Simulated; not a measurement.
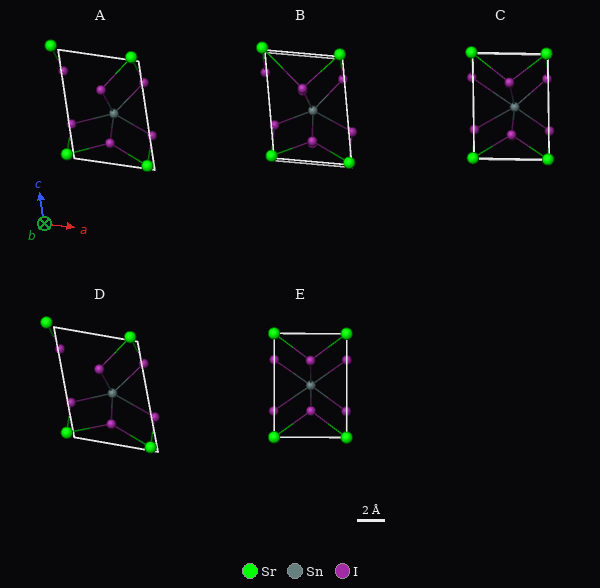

5 geometries from one relaxation of a crystal of SrSnI4 (built on the NaHoF4-123 type type), in shuffled order. The picture is a ball-and-stick view of the cell of the calculation, seen along the b axis.

Case: shaken.

Level of theory: DFT, PBEsol, plane waves, PAW. Settings: plane-wave cutoff 420 eV; k-point mesh 4 × 4 × 2; occupations fermi dirac; smearing width 0.05 eV; no spin polarisation; cell and atoms relaxed; force threshold 0.01 eV/Å; at most 120 steps.

Q: Order the frames from highest to lowest energy.

A: E, C, B, A, D. They are steps 0, 14, 17, 22, 35, at +79.0 meV per atom, +71.0 meV per atom, +53.7 meV per atom, +21.6 meV per atom relative to the last. The energy falls by 79.0 meV per atom in 30 accepted moves (35 points after the start). Largest force component: 0.14 eV/Å at the start, 0.009 eV/Å at the end. Pressure: 0.85 GPa at the start and 0.01 GPa at the end. The line search rejected the trial steps at points 7, 19, 33 of the run. The SCF was repeated twice at an unchanged geometry on a basis and grid sized afresh for the cell, which shifted the energy by 10.6 meV per atom at most. The Sr atom moves most relative to the cell: 0.64 Å along [−3 0 1]. By element the largest moves are Sr 0.64 Å, I 0.56 Å, Sn 0.53 Å. The drawn cell changes as follows: a 5.416 → 6.348 Å (+17.2 %), b 5.498 → 4.750 Å (−13.6 %), c 7.753 → 8.374 Å (+8.0 %), α 89.3° → 90.0°, β 90.3° → 110.4°, γ 90.7° → 90.0°; the volume changes by +2.6 %. Near-neighbour distances that change, for instance: I–Sr 3.390 → 5.265 Å, I–Sn 3.340 → 5.128 Å, I–Sn 3.274 → 3.622 Å, I–Sn 3.361 → 3.132 Å. Bonds break, among them: I–Sn (3.34 → 5.13 Å), I–Sr (3.39 → 5.26 Å). Bond angles that change, for instance: Sr–I–Sr 107.5° → 138.2°, I–Sn–I 109.3° → 79.5°, I–Sn–I 178.5° → 149.1°. The space group (tolerance 0.01 Å) goes from P1 (No. 1) to Pm (No. 6). Cost: 2.6 min on 2 threads of Intel(R) Xeon(R) 6975P-C (Granite Rapids), on a shared host, peak memory 0.64 GiB.
